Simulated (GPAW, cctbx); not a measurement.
# Structure factors of SnSe by PBE, LDA, revPBE and r²SCAN

SnSe (space group Fm3̄m, No. 225), a = 5.994 Å. The same cell was run with PBE, LDA, revPBE and r²SCAN in GPAW, and the bars show how far three structure factors of the conventional cell lie from those by PBE. The geometry is the one relaxed with PBE. Core electrons are frozen as in free atoms, for r²SCAN as in those by PBE.

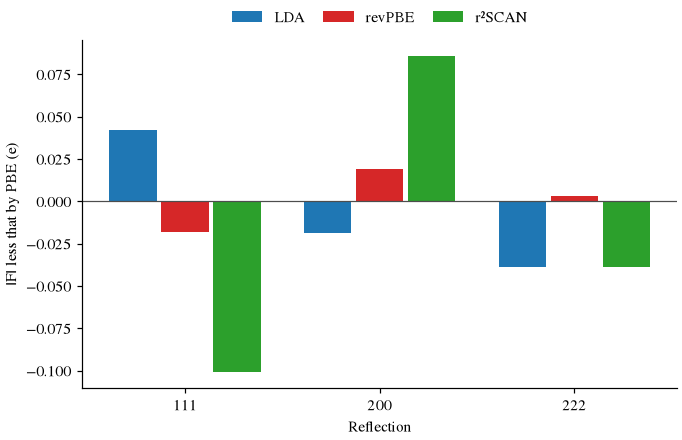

| functional | F(111) (e) | F(200) (e) | F(222) (e) |
| --- | --- | --- | --- |
| PBE | 56.293 | 283.206 | 235.536 |
| LDA | 56.335 | 283.187 | 235.497 |
| revPBE | 56.275 | 283.225 | 235.539 |
| r²SCAN | 56.192 | 283.292 | 235.497 |

The largest difference is −0.101 e, by r²SCAN on 111. For comparison, bonding itself changes |F| of 111 by −0.607 e with PBE, so the choice of functional is a small correction to it.

Unless a measurement is named, the values are calculated.

Wall times of the underlying runs (SnSe), on shared hosts:

| program | run | level | atoms | k-mesh | cutoff | hardware | runs | wall time |
| --- | --- | --- | --- | --- | --- | --- | --- | --- |
| GPAW | SCF and density | PBE | 2 | 6×6×6 | 450 eV | 4 MPI ranks of Arm Neoverse N1 | 1 | 7.6 s |
| cctbx | structure factors | – | – | – | – | 1 thread of Arm Neoverse N1 | 4 | 0.43 to 0.54 s each |
| GPAW | SCF and density | LDA | 2 | 6×6×6 | 450 eV | 4 MPI ranks of Arm Neoverse N1 | 1 | 8.2 s |
| GPAW | SCF and density | revPBE | 2 | 6×6×6 | 450 eV | 4 MPI ranks of Arm Neoverse N1 | 1 | 8.2 s |
| GPAW | SCF and density | r2SCAN | 2 | 6×6×6 | 450 eV | 4 MPI ranks of Arm Neoverse N1 | 1 | 18 s |

Each time is that of one step. Some steps read the files of earlier runs, which need not all be listed here.
